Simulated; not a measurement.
Input of the run:

```
crystal:
  lattice:
    - [-1.9462515853, 1.9462515853, 1.9462515853]
    - [1.9462515853, -1.9462515853, 1.9462515853]
    - [1.9462515853, 1.9462515853, -1.9462515853]
  atoms:
    - { symbol: Lu, position: [0.0, 0.0, 0.0] }
basis:
  ecutwfc: 420
  ecutrho_ratio: 4
kpoints:
  mp_grid: { grid: [10, 10, 10] }
  band_path:
    path:
      - [[0.0, 0.0, 0.0], [0.5, -0.5, 0.5], [0.0, 0.0, 0.5], [0.0, 0.0, 0.0], [0.25, 0.25, 0.25], [0.5, -0.5, 0.5]]
      - [[0.25, 0.25, 0.25], [0.0, 0.0, 0.5]]
    npoints: 10
hamiltonian:
  xc: pbe
scf:
  occupations: { method: gaussian, width: 0.05 }
output:
  forces: true
  stress: true
  eigenvalues: true
  populations: true
  hubbard: { sites: [{ species: Lu, l: f }] }
  eigenstates:
    nscf_kmesh: { grid: [18, 18, 18] }
    de_dk: true
    e_range: [-2.5, 2.5]
  write_density: true
  write_potential: true
  elf: true
  volumetric_format: npy
magnetization:
  noncollinear: true
  spin_orbit: true
```

Command:
```bash
dft run input.yaml --threads 4 --pin off --max-ram 9216MiB --backend cpu --events-out ev --progress --plain --runs-dir out
```

Predict the main features of the band structure. The path is Γ–H–N–Γ–P–H|P–N.

A metal: 4 spinor bands cross the Fermi level along this path (the two partners of a degenerate pair count as two). Bands cross the Fermi level on Γ–H, H–N, Γ–P, P–H and P–N, and not on N–Γ. At Γ the nearest levels lie 4.33 eV below and 2.04 eV above the Fermi level.

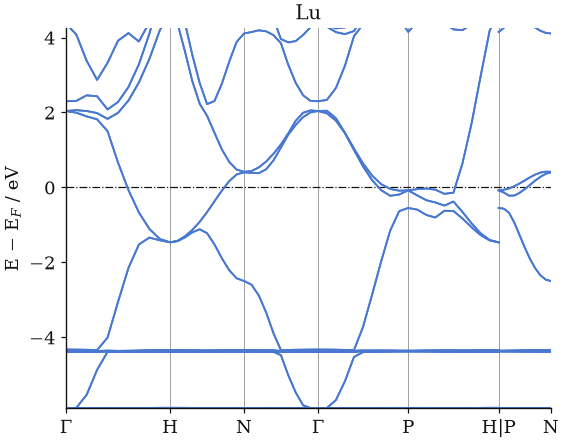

Band structure. Energies are counted from the Fermi level.

Time and hardware: the PBE single point with spin-orbit coupling behind this took 11 s of wall time on 4 threads of Arm Neoverse V2, with a peak memory of 0.52 GiB. The host was shared, and the program was a development build.
